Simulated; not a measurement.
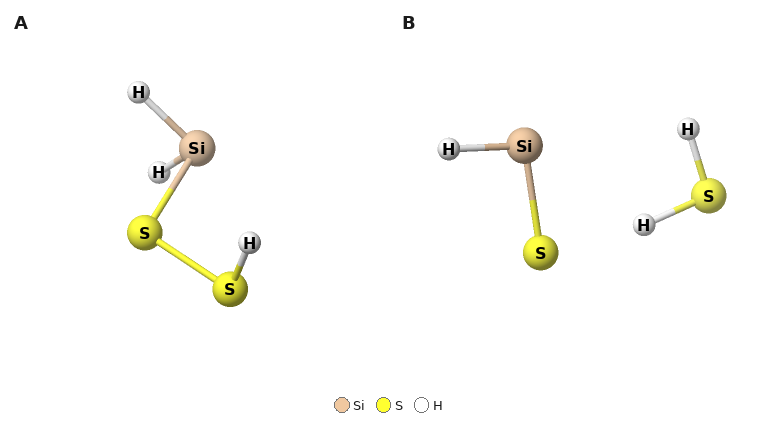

2 stationary structures of one formula. State: charge −1, singlet. Geometries: PBE0-D4/def2-TZVPD. Electronic energies: r2SCAN-D4/def2-TZVPPD, without zero-point energy. No frequency run is at hand to confirm each as a minimum.

Which is lowest in energy, and by how much?

Answer. B is lowest (Cs); A lies 6.0 kcal/mol above it (C1).

Give E(B) − E(A) in kcal/mol at these levels too: RHF-CCSD(T) (frozen core)/def2-TZVPPD; PBE0-D4/def2-TZVPPD; ωB97M-V/def2-TZVPPD; PBE-D4/def2-TZVPPD; B3LYP-D4/def2-TZVPPD; PBE0-D4/def2-TZVPD; r2SCAN-D4/def2-TZVPPD.

```tsv
level	E(B) − E(A) (kcal/mol)
RHF-CCSD(T) (frozen core)/def2-TZVPPD	−8.4
PBE0-D4/def2-TZVPPD	−4.5
ωB97M-V/def2-TZVPPD	−5.7
PBE-D4/def2-TZVPPD	−5.5
B3LYP-D4/def2-TZVPPD	−6.8
PBE0-D4/def2-TZVPD	−4.3
r2SCAN-D4/def2-TZVPPD	−6.0
```

Time and hardware: 14 timed runs behind this (inputs of 6 atoms) needed 2.3 to 64 s of wall time each (median 4.3 s), on 2 threads of Intel Xeon Platinum 8488C. The hosts were shared, so the times are rough. The program was a development build.
